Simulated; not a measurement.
# Bands of 2H-WS₂ 5 layers, 2H (AA') along high-symmetry lines in an electric field

2H-WS₂ 5 layers, 2H (AA'), a = 3.155 Å in the plane. Calculated with the PBE functional (a plane-wave cutoff of 420 eV and 18 × 18 × 1 k-points). The field stands at right angles to the layer. Each panel has its zero at its own valence-band top.

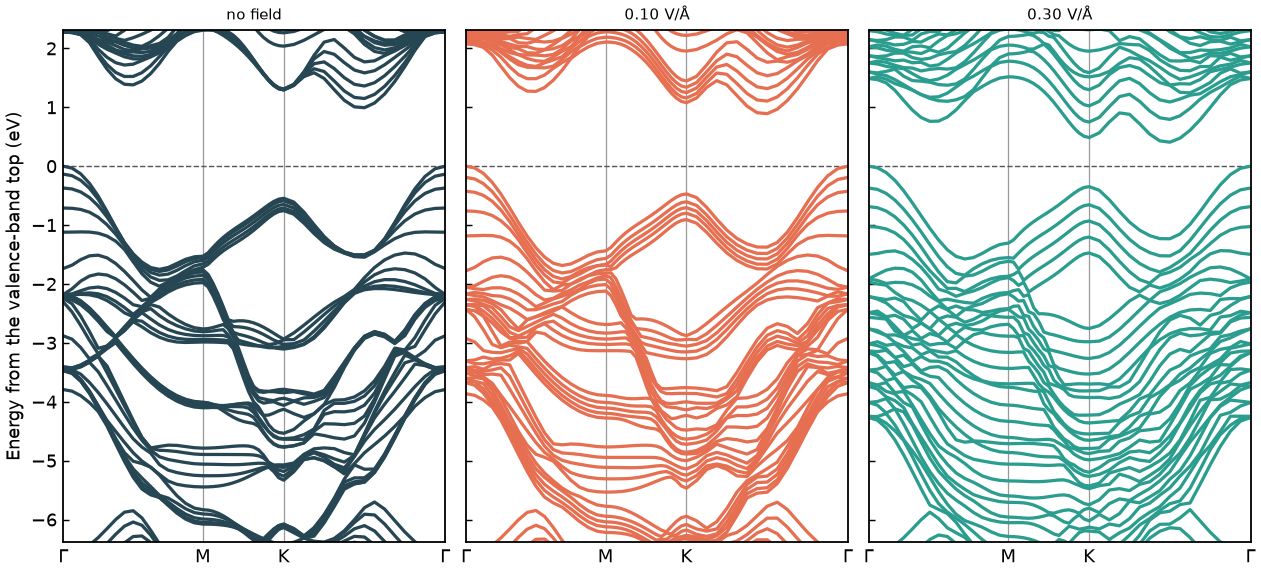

```
   field  gap on the path (eV)  smallest vertical gap (eV)  valence top                               conduction bottom
no field                  0.99                        1.84            Γ  between K and Γ (about 50 % of the way from K)
0.10 V/Å                  0.89                        1.55            Γ  between K and Γ (about 50 % of the way from K)
0.30 V/Å                  0.41                        0.83            Γ  between K and Γ (about 50 % of the way from K)
```

The gap on this path is largest with no field, 0.99 eV, and smallest with 0.30 V/Å, 0.41 eV. Gaps from PBE tend to fall short of measured ones, often by a third or more. Spin–orbit coupling is left out.

Measured cost of the runs behind these results (PBE-D3(BJ), WS2, 15 atoms, k-mesh 18×18×1, cutoff 420 eV), all on 4 threads of Arm Neoverse V1, shared host:

| run | runs | wall time |
| --- | --- | --- |
| SCF, bands and DOS | 1 | 85 s |
| SCF and bands | 2 | 89 s each |
